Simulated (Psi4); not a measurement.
**AlNH6: single-point calculation**

- system: AlNH6 (Al(NH3)H3)
- method: B2PLYP/def2-SVP, RKS (Psi4 1.11)

The geometry comes from this level: GFN2-xTB.

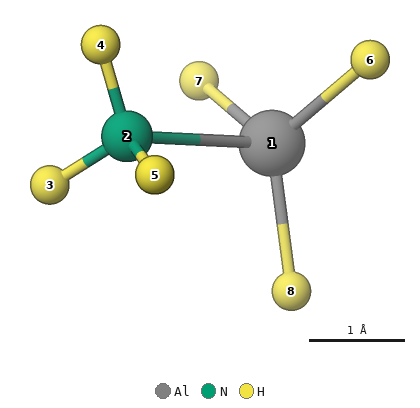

**Figure 1.** The input geometry (ball-and-stick view, seen at a tilt; atoms are numbered from 1 in the order of the input). Sticks mark near contacts. Bond lengths as drawn: Al–H 1.57 Å, Al–N 2.05 Å and H–N 1.02 Å.

Key numbers:

- outcome: converged
- total energy: −300.485621 hartree
- SCF energy: −300.397493 hartree
- basis functions: 62
- HOMO: −8.60 eV
- LUMO: 1.14 eV
- hardware: 1 thread of AMD EPYC (Zen 3), 16 GiB of memory available, shared host
- wall time: 11 s
- peak memory: 0.97 GiB

Input (job.dat):
```
memory 1600 mb

molecule m {
  0 1
  Al    -0.00606602     0.00623610    -2.04394667
  N      0.00249444    -0.00959981     1.83537760
  H     -1.79096904     0.05982873     2.52505205
  H      0.96374143     1.51501233     2.50708075
  H      0.84843034    -1.59963427     2.51002873
  H      2.93370532    -0.04767779    -2.44645834
  H     -1.42445666     2.58418158    -2.42788233
  H     -1.52686091    -2.50832797    -2.45925178
  units bohr
  symmetry c1
}

set {
  basis                def2-SVP
  puream               true
  scf_type             df
  num_frozen_docc      6
  dft_radial_points    99
  dft_spherical_points 590
}

e_tot, wfn = energy("b2plyp", return_wfn=True)
print_variables()
```

Launched with:
```bash
psi4 -n 1 job.dat job.out
```

Output:
```
Psi4 1.11 release

   => Loading Basis Set <=

    Name: DEF2-SVP
    Role: ORBITAL
    Keyword: BASIS

         ---------------------------------------------------------
                                   SCF
                              RKS Reference
                        1 Threads,   1525 MiB Core
         ---------------------------------------------------------

  ==> Geometry <==

    Molecular point group: c1
    Full point group: C1

    Geometry (in Bohr), charge = 0, multiplicity = 1:

       Center              X                  Y                   Z               Mass
    ------------   -----------------  -----------------  -----------------  -----------------
         AL          -0.003405633197     0.005444253005    -1.422285499598    26.981538530000
         N            0.005154826803    -0.010391656995     2.457038770402    14.003074004430
         H           -1.788308653197     0.059036883005     3.146713220402     1.007825032230
         H            0.966401816803     1.514220483005     3.128741920402     1.007825032230
         H            0.851090726803    -1.600426116995     3.131689900402     1.007825032230
         H            2.936365706803    -0.048469636995    -1.824797169598     1.007825032230
         H           -1.421796273197     2.583389733005    -1.806221159598     1.007825032230
         H           -1.524200523197    -2.509119816995    -1.837590609598     1.007825032230

  Running in c1 symmetry.

  Rotational constants: A =      1.67540  B =      0.30580  C =      0.30579 [cm^-1]
  Rotational constants: A =  50227.14553  B =   9167.76190  C =   9167.20963 [MHz]
  Nuclear repulsion =   62.584948870546114

  Charge       = 0
  Multiplicity = 1
  Electrons    = 26
  Nalpha       = 13
  Nbeta        = 13

  ==> Algorithm <==

  SCF Algorithm Type is DF.
  DIIS enabled.
  MOM disabled.
  Fractional occupation disabled.
  Guess Type is SAD.
  Energy threshold   = 1.00e-06
  Density threshold  = 1.00e-06
  Integral threshold = 1.00e-12

  ==> Primary Basis <==

  Basis Set: DEF2-SVP
    Blend: DEF2-SVP
    Number of shells: 32
    Number of basis functions: 62
    Number of Cartesian functions: 64
    Spherical Harmonics?: true
    Max angular momentum: 2

  ==> DFT Potential <==

   => LibXC <=

    Version 7.1.2

   => Composite Functional: B2PLYP <=

    B2PLYP Double Hybrid Exchange-Correlation Functional

    Deriv               =              1
    GGA                 =           TRUE
    Meta                =          FALSE

    Exchange Hybrid     =           TRUE
    MP2 Hybrid          =           TRUE

   => Exchange Functionals <=

    0.4700     XC_GGA_X_B88

   => Exact (HF) Exchange <=

    0.5300               HF

   => Correlation Functionals <=

    0.7300     XC_GGA_C_LYP

   => MP2 Correlation <=

    0.2700       MP2

   => LibXC Density Thresholds  <==

    XC_GGA_C_LYP:  1.00E-14
    XC_GGA_X_B88:  1.00E-15

   => Molecular Quadrature <=

    Radial Scheme          =       TREUTLER
    Pruning Scheme         =           NONE
    Nuclear Scheme         =       TREUTLER

    Blocking Scheme        =         OCTREE
    BS radius alpha        =              1
    Pruning alpha          =              1
    Radial Points          =             99
    Spherical Points       =            590
    Total Points           =         445338
    Total Blocks           =           3184
    Max Points             =            256
    Max Functions          =             62
    Weights Tolerance      =       1.00E-15

   => Loading Basis Set <=

    Name: (DEF2-SVP AUX)
    Role: JKFIT
    Keyword: DF_BASIS_SCF

  ==> Integral Setup <==

  DFHelper Memory: AOs need 0.010 GiB; user supplied 0.408 GiB.
  SCF_SUBTYPE=INCORE selected. In-core MEM_DF algorithm will be used.
  Using in-core AOs.

  ==> MemDFJK: Density-Fitted J/K Matrices <==

    J tasked:                   Yes
    K tasked:                   Yes
    wK tasked:                   No
    Memory [MiB]:               417
    Algorithm:                 Core
    Schwarz Cutoff:           1E-12
    Mask sparsity (%):       0.0520
    Fitting Condition:        1E-10

   => Auxiliary Basis Set <=

  Basis Set: (DEF2-SVP AUX)
    Blend: DEF2-UNIVERSAL-JKFIT
    Number of shells: 99
    Number of basis functions: 313
    Number of Cartesian functions: 368
    Spherical Harmonics?: true
    Max angular momentum: 4

  Cached 100.0% of DFT collocation blocks in 0.710 [GiB].

  Minimum eigenvalue in the overlap matrix is 1.9054579456E-02.
  Reciprocal condition number of the overlap matrix is 3.5688011510E-03.
    Using symmetric orthogonalization.

  ==> Pre-Iterations <==

  SCF Guess: Superposition of Atomic Densities via on-the-fly atomic UHF (no occupation information).

   -------------------------
    Irrep   Nso     Nmo
   -------------------------
     A         62      62
   -------------------------
    Total      62      62
   -------------------------

  ==> Iterations <==

                           Total Energy        Delta E     RMS |[F,P]|

   @DF-RKS iter SAD:  -299.77262261626402   -2.99773e+02   0.00000e+00
   @DF-RKS iter   1:  -300.29157885401048   -5.18956e-01   7.55455e-03 ADIIS/DIIS
   @DF-RKS iter   2:  -300.32611817428261   -3.45393e-02   6.54708e-03 ADIIS/DIIS
   @DF-RKS iter   3:  -300.39697915082559   -7.08610e-02   4.77904e-04 ADIIS/DIIS
   @DF-RKS iter   4:  -300.39747423635191   -4.95086e-04   8.74789e-05 DIIS
   @DF-RKS iter   5:  -300.39749225470842   -1.80184e-05   1.45368e-05 DIIS
   @DF-RKS iter   6:  -300.39749284112668   -5.86418e-07   1.36557e-06 DIIS
   @DF-RKS iter   7:  -300.39749284797989   -6.85321e-09   1.78013e-07 DIIS
  Energy and wave function converged.

  ==> Post-Iterations <==

   Electrons on quadrature grid:
      Ntotal   =   26.0000004547 ; deviation = 4.547e-07

    Orbital Energies [Eh]
    ---------------------

    Doubly Occupied:

       1A    -56.983489     2A    -14.920828     3A     -4.388225
       4A     -2.847217     5A     -2.843384     6A     -2.843378
       7A     -1.055583     8A     -0.623582     9A     -0.623300
      10A     -0.517066    11A     -0.392560    12A     -0.316085
      13A     -0.316075

    Virtual:

      14A      0.041972    15A      0.105051    16A      0.122336
      17A      0.122426    18A      0.159584    19A      0.160121
      20A      0.173589    21A      0.258350    22A      0.379744
      23A      0.379782    24A      0.440448    25A      0.452117
      26A      0.452680    27A      0.604232    28A      0.606104
      29A      0.606248    30A      0.665131    31A      0.666484
      32A      0.693181    33A      0.868840    34A      0.869438
      35A      0.927123    36A      0.955084    37A      1.019383
      38A      1.020372    39A      1.202022    40A      1.282466
      41A      1.283676    42A      1.546333    43A      1.626702
      44A      1.715809    45A      1.726675    46A      1.727445
      47A      1.837504    48A      1.837935    49A      1.944719
      50A      1.944982    51A      2.045314    52A      2.119052
      53A      2.159501    54A      2.160064    55A      2.362135
      56A      2.362839    57A      2.482627    58A      2.855646
      59A      2.856238    60A      2.996909    61A      3.393416
      62A      3.394141

    Final Occupation by Irrep:
              A
    DOCC [    13 ]
    NA   [    13 ]
    NB   [    13 ]

  @DF-RKS Final Energy:  -300.39749284797989

   => Energetics <=

    Nuclear Repulsion Energy =             62.5849488705461141
    One-Electron Energy =                -539.1057710533711997
    Two-Electron Energy =                 189.4101983241418736
    DFT Exchange-Correlation Energy =     -13.2868689892966660
    Empirical Dispersion Energy =           0.0000000000000000
    VV10 Nonlocal Energy =                  0.0000000000000000
    Total Energy =                       -300.3974928479798905

Computation Completed

Properties will be evaluated at   0.000000,   0.000000,   0.000000 [a0]

Properties computed using the SCF density matrix

 Multipole Moments:

 ------------------------------------------------------------------------------------
     Multipole            Electronic (a.u.)      Nuclear  (a.u.)        Total (a.u.)
 ------------------------------------------------------------------------------------

 L = 1.  Multiply by 2.5417464519 to convert [e a0] to [Debye]
 Dipole X            :         -0.0060374            0.0113634            0.0053260
 Dipole Y            :         -0.0046542           -0.0033348           -0.0079890
 Dipole Z            :         -0.5109723            2.6480960            2.1371237
 Magnitude           :                                                    2.1371453

 ------------------------------------------------------------------------------------

	total time  =          9 seconds =       0.15 minutes

   => Loading Basis Set <=

    Name: (DEF2-SVP AUX)
    Role: RIFIT
    Keyword: DF_BASIS_MP2

	 --------------------------------------------------------
	                          DF-MP2
	      2nd-Order Density-Fitted Moller-Plesset Theory
	              RMP2 Wavefunction,   1 Threads

	 --------------------------------------------------------

   => Auxiliary Basis Set <=

  Basis Set: (DEF2-SVP AUX)
    Blend: DEF2-SVP-RI
    Number of shells: 72
    Number of basis functions: 194
    Number of Cartesian functions: 218
    Spherical Harmonics?: true
    Max angular momentum: 3

	 --------------------------------------------------------
	                 NBF =    62, NAUX =   194
	 --------------------------------------------------------
	   CLASS    FOCC     OCC    AOCC    AVIR     VIR    FVIR
	   PAIRS       6      13       7      49      49       0
	 --------------------------------------------------------

	-----------------------------------------------------------
	 ==================> DF-MP2 Energies <====================
	-----------------------------------------------------------
	 Reference Energy          =    -300.3974928479798905 [Eh]
	 Singles Energy            =      -0.0000000000000000 [Eh]
	 Same-Spin Energy          =      -0.0605600167073045 [Eh]
	 Opposite-Spin Energy      =      -0.2658405091580330 [Eh]
	 Correlation Energy        =      -0.3264005258653375 [Eh]
	 Total Energy              =    -300.7238933738452147 [Eh]
	-----------------------------------------------------------
	 ================> DF-SCS-MP2 Energies <==================
	-----------------------------------------------------------
	 SCS Same-Spin Scale       =       0.3333333333333333 [-]
	 SCS Opposite-Spin Scale   =       1.2000000000000000 [-]
	 SCS Same-Spin Energy      =      -0.0201866722357682 [Eh]
	 SCS Opposite-Spin Energy  =      -0.3190086109896396 [Eh]
	 SCS Correlation Energy    =      -0.3391952832254078 [Eh]
	 SCS Total Energy          =    -300.7366881312053124 [Eh]
	-----------------------------------------------------------

    B2PLYP Energy Summary
    ---------------------
    DFT Reference Energy                  =  -300.3974928479798905
    Scaled MP2 Correlation                =    -0.0881281419836411
    @Final double-hybrid DFT total energy =  -300.4856209899635360

	total time  =          0 seconds =       0.00 minutes

  Variable Map:
  ----------------------------------------------------------------------------
  "B2PLYP DOUBLE-HYBRID CORRECTION ENERGY" =>      -0.088128141984
  "B2PLYP TOTAL ENERGY"                    =>    -300.485620989964
  "CURRENT ENERGY"                         =>    -300.485620989964
  "CURRENT REFERENCE ENERGY"               =>    -300.397492847980
  "DD SOLVATION ENERGY"                    =>       0.000000000000
  "DFT FUNCTIONAL TOTAL ENERGY"            =>    -300.397492847980
  "DFT TOTAL ENERGY"                       =>    -300.485620989964
  "DFT VV10 ENERGY"                        =>       0.000000000000
  "DFT XC ENERGY"                          =>     -13.286868989297
  "DOUBLE-HYBRID CORRECTION ENERGY"        =>      -0.088128141984
  "GRID ELECTRONS ALPHA"                   =>      13.000000227347
  "GRID ELECTRONS BETA"                    =>      13.000000227347
  "GRID ELECTRONS TOTAL"                   =>      26.000000454694
  "NUCLEAR REPULSION ENERGY"               =>      62.584948870546
  "ONE-ELECTRON ENERGY"                    =>    -539.105771053371
  "PCM POLARIZATION ENERGY"                =>       0.000000000000
  "PE ENERGY"                              =>       0.000000000000
  "SCF ITERATION ENERGY"                   =>    -300.397492847980
  "SCF ITERATIONS"                         =>       7.000000000000
  "SCF TOTAL ENERGY"                       =>    -300.397492847980
  "TWO-ELECTRON ENERGY"                    =>     189.410198324142
  "XC GRID RADIAL POINTS"                  =>      99.000000000000
  "XC GRID SPHERICAL POINTS"               =>     590.000000000000
  "XC GRID TOTAL POINTS"                   =>  445338.000000000000

  Array Variable Map:
  ----------------------------------------------------------------------------
  "CURRENT DIPOLE"                         =>       0.005325987682 ... 2.137123722713 1 by 3
  "SCF DIPOLE"                             =>       0.005325987682 ... 2.137123722713 1 by 3
  "SCF TOTAL ENERGIES"                     =>    -299.772622616264 ... -300.397492847980 1 by 8

    Psi4 run time: 0:00:09.09
```

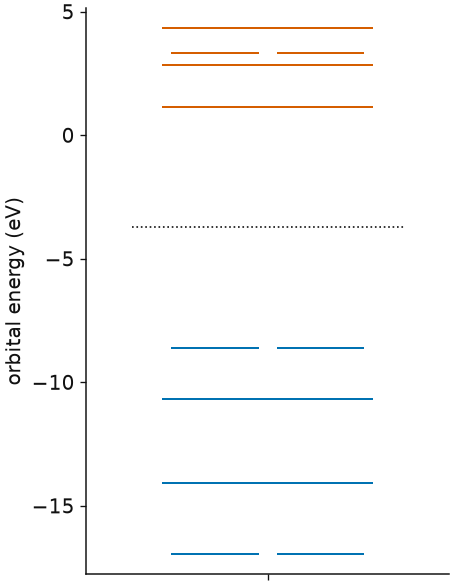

**Figure 2.** Orbital energies near the frontier; the dotted line parts filled from empty levels, and levels within 0.02 eV of each other stand side by side. Highest filled −8.60 eV, lowest empty 1.14 eV, 9.74 eV apart.
